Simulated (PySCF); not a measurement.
C$_{4}$H$_{9}$Br: geometry relaxation

System: C$_{4}$H$_{9}$Br.
Method: PBE0-D3(BJ)/def2-SVP geometry optimisation from a GFN2-xTB Hessian, gas phase (PySCF 2.14.0).

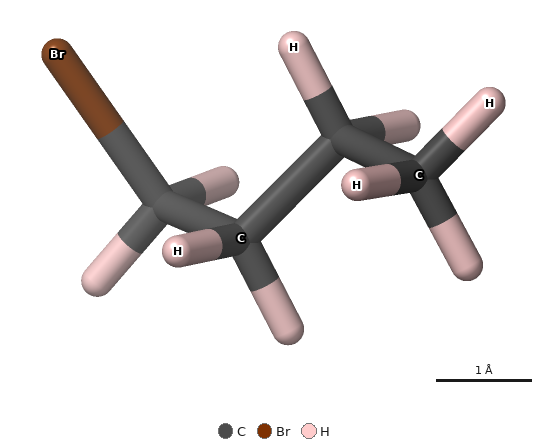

Figure 1. The starting structure (stick view, seen at a tilt). Bond lengths as drawn: Br–C 1.96 Å, C–C 1.52 to 1.53 Å and C–H 1.09 Å.

**Input file**
```
{"job": {"kind": "geom", "xc": "PBE0", "basis": "def2-SVP", "d3": "d3bj", "grid": 1, "maxiter": 40}, "charge": 0, "multiplicity": 1}
C     -1.953842    -0.127282     0.163587
C     -0.522029     0.054435     0.649875
C      0.484245    -0.162796    -0.477708
C      1.922137    -0.003087    -0.022232
Br     2.314456     1.839532     0.507256
H     -2.100205    -1.129858    -0.233498
H     -2.183919     0.589516    -0.621665
H     -2.654269     0.023600     0.981089
H     -0.404147     1.063114     1.051942
H     -0.318607    -0.653433     1.457701
H      0.373493    -1.176840    -0.873928
H      0.277683     0.536874    -1.291354
H      2.138880    -0.617998     0.850768
H      2.625446    -0.236250    -0.820762
```

The first line tells a small driver script what to run in PySCF; the rest is the geometry in Å.

Run as:
```bash
OMP_NUM_THREADS=1 python <driver script> task.json out
```

**Log**
```
step      E/eV     max force
  0    -74316.96309   0.9187
  1    -74316.99696   0.1838
  2    -74316.99771   0.0100
```

**Trajectory as extended XYZ (Å, eV, eV/Å), 3 frames, from step=0 to step=2**
```
14
Properties=species:S:1:pos:R:3:forces:R:3 step=0 energy=-74316.96309
C    -1.9538   -0.1273    0.1636    0.5740   0.0690   0.3320
C    -0.5220    0.0544    0.6499   -0.3330  -0.1860  -0.7570
C     0.4842   -0.1628   -0.4777    0.1920   0.2850   0.8520
C     1.9221   -0.0031   -0.0222   -0.3570   0.2990  -0.2390
Br    2.3145    1.8395    0.5073    0.0660  -0.0960  -0.0190
H    -2.1002   -1.1299   -0.2335   -0.1510  -0.4050  -0.1910
H    -2.1839    0.5895   -0.6217   -0.1670   0.2750  -0.3450
H    -2.6543    0.0236    0.9811   -0.3830   0.0470   0.2770
H    -0.4041    1.0631    1.0519    0.1330   0.2510   0.1890
H    -0.3186   -0.6534    1.4577    0.1200  -0.1580   0.3120
H     0.3735   -1.1768   -0.8739   -0.0180  -0.3170  -0.1770
H     0.2777    0.5369   -1.2914   -0.0330   0.1380  -0.3160
H     2.1389   -0.6180    0.8508    0.1130  -0.1610   0.2350
H     2.6254   -0.2362   -0.8208    0.2440  -0.0400  -0.1520
14
Properties=species:S:1:pos:R:3:forces:R:3 step=1 energy=-74316.99696
C    -1.9663   -0.1275    0.1645   -0.1020  -0.0160  -0.0640
C    -0.5384    0.0506    0.6442    0.1050   0.0380   0.1460
C     0.4917   -0.1560   -0.4551   -0.0480  -0.0260  -0.1520
C     1.9318    0.0099   -0.0277    0.0690  -0.0710   0.0680
Br    2.3602    1.8355    0.5113   -0.0050   0.0180   0.0030
H    -2.1342   -1.1398   -0.2411    0.0060   0.0340   0.0140
H    -2.2111    0.5913   -0.6356    0.0070  -0.0260   0.0280
H    -2.6902    0.0267    0.9799    0.0290  -0.0030  -0.0180
H    -0.4060    1.0617    1.0689   -0.0150  -0.0520  -0.0190
H    -0.3284   -0.6541    1.4710   -0.0130   0.0410  -0.0390
H     0.3953   -1.1833   -0.8603    0.0150   0.0650   0.0210
H     0.2831    0.5255   -1.3004    0.0120  -0.0460   0.0460
H     2.1784   -0.6185    0.8421   -0.0150   0.0380  -0.0560
H     2.6332   -0.2225   -0.8405   -0.0440   0.0060   0.0230
14
Properties=species:S:1:pos:R:3:forces:R:3 step=2 energy=-74316.99771
C    -1.9666   -0.1317    0.1651   -0.0060   0.0070  -0.0040
C    -0.5366    0.0572    0.6435    0.0010  -0.0090   0.0040
C     0.4908   -0.1518   -0.4593    0.0040  -0.0020   0.0010
C     1.9315    0.0055   -0.0264    0.0010   0.0040  -0.0020
Br    2.3636    1.8285    0.5232   -0.0010  -0.0050  -0.0030
H    -2.1290   -1.1465   -0.2332    0.0000   0.0020   0.0020
H    -2.2155    0.5807   -0.6381    0.0010  -0.0060   0.0060
H    -2.6880    0.0241    0.9813    0.0020   0.0000  -0.0040
H    -0.4104    1.0700    1.0609    0.0010   0.0010   0.0020
H    -0.3229   -0.6411    1.4725   -0.0010   0.0060  -0.0040
H     0.3913   -1.1759   -0.8659    0.0010   0.0040   0.0010
H     0.2868    0.5320   -1.3010   -0.0010  -0.0020  -0.0010
H     2.1733   -0.6275    0.8386    0.0000   0.0000  -0.0010
H     2.6309   -0.2240   -0.8402   -0.0020   0.0010   0.0030
```

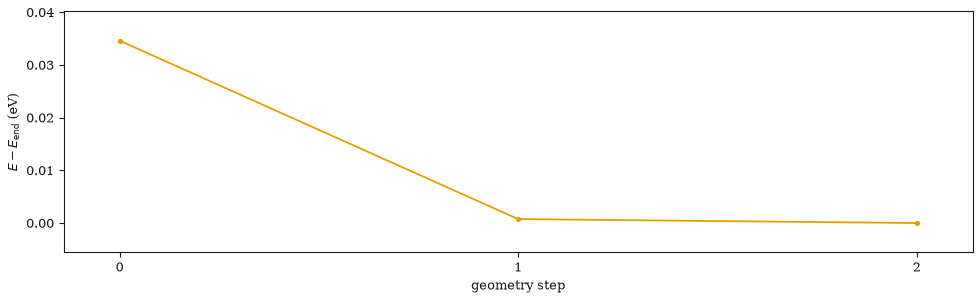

Figure 2. Progress of the relaxation, step by step (steps are counted from 0).

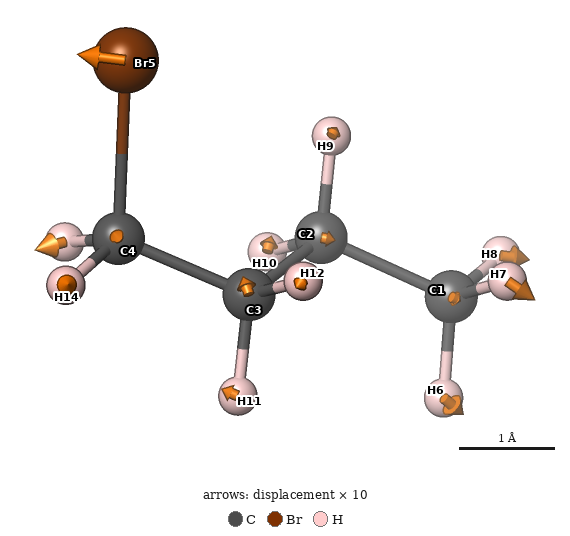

Figure 3. The starting structure with the displacements as orange arrows, magnified 10 times (ball-and-stick view, seen at a tilt). The two geometries are laid on each other by the best rigid fit. After 2 geometry steps the energy has fallen by 0.035 eV. The largest force component goes from 0.85 to 0.009 eV/Å. The largest move after the best rigid fit is that of Br5, 0.053 Å. Largest moves by element: Br 0.053 Å, H 0.038 Å, C 0.022 Å. Among the contacts that change: C1–H6 1.088 → 1.102 Å, C3–H11 1.094 → 1.106 Å, C2–C3 1.527 → 1.522 Å, C4–Br5 1.957 → 1.952 Å. Among the angles that change: C2–C3–C4 112.8° → 114.9°. (Atoms are counted from 1 in the order of the input.)

**Summary**

| quantity | value |
| --- | --- |
| outcome | converged |
| total energy | −2731.099315 hartree |
| hardware | 1 CPU thread, shared host |
| wall time | 13 s |
| peak memory | 0.5 GiB |

Hardware: one thread of AMD EPYC 9R45. The machine was shared with other jobs.
